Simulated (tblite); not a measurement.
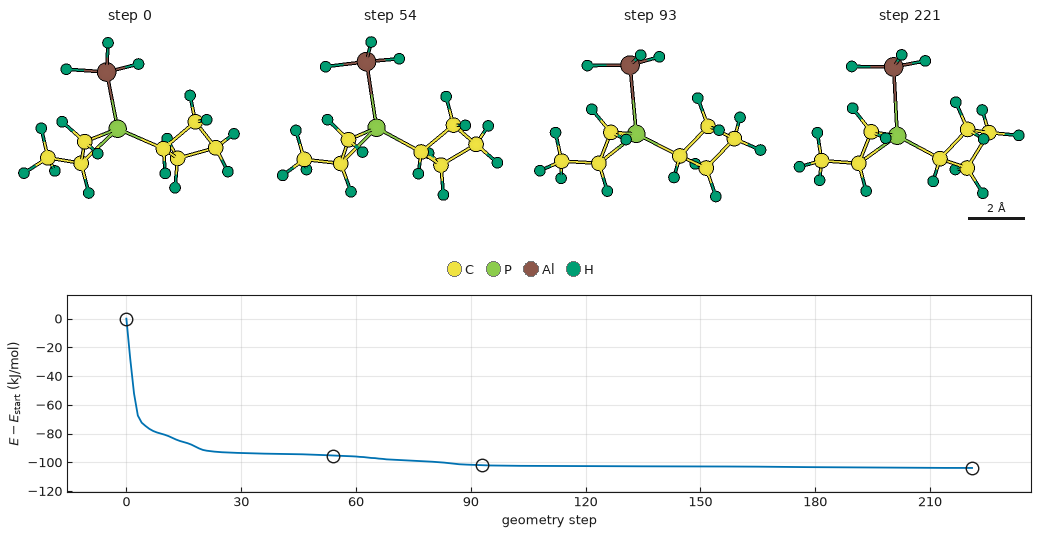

Frames of a relaxation of C₇H₁₆AlP, marked on the history of the run. A ball-and-stick model, seen from a free direction.

All numbers below come from GFN2-xTB geometry optimisation, gas phase in tblite 0.8.0. 

**What happens along the run?**

After 221 geometry steps the energy has fallen by 103.9 kJ/mol. An H atom moves most after the best rigid fit: 1.48 Å. Largest moves by element: H 1.48 Å, P 0.85 Å, C 0.66 Å, Al 0.33 Å. Some distances before and after: Al–P 2.278 → 2.488 Å, C–P 1.801 → 1.853 Å, Al–H 1.605 → 1.567 Å, C–H 1.122 → 1.088 Å. Bond angles that change, for instance: C–P–Al 113.7° → 84.4°, C–P–C 121.2° → 100.1°, P–Al–H 112.2° → 93.5°. Among other motions, torsion angles change about C–C by about 50°, C–C by about 50°, C–C by about 45°. From step 0 to 54: an H atom moves most (0.53 Å), energy −95.3 kJ/mol. From step 54 to 93: an H atom moves most (0.67 Å), energy −6.79 kJ/mol. From step 93 to 221: an H atom moves most (0.68 Å), energy −1.84 kJ/mol.

```csv
step,"E − E(0), kJ/mol"
0,0.00
1,-27.67
2,-52.08
3,-67.44
4,-72.37
5,-74.67
6,-76.68
7,-78.17
8,-79.21
9,-79.98
10,-80.77
21,-91.89
32,-93.67
43,-94.20
54,-95.26
66,-97.40
77,-99.09
88,-101.48
99,-102.32
110,-102.51
121,-102.60
132,-102.71
143,-102.80
154,-102.87
165,-102.99
177,-103.30
188,-103.49
199,-103.66
210,-103.85
221,-103.88
```
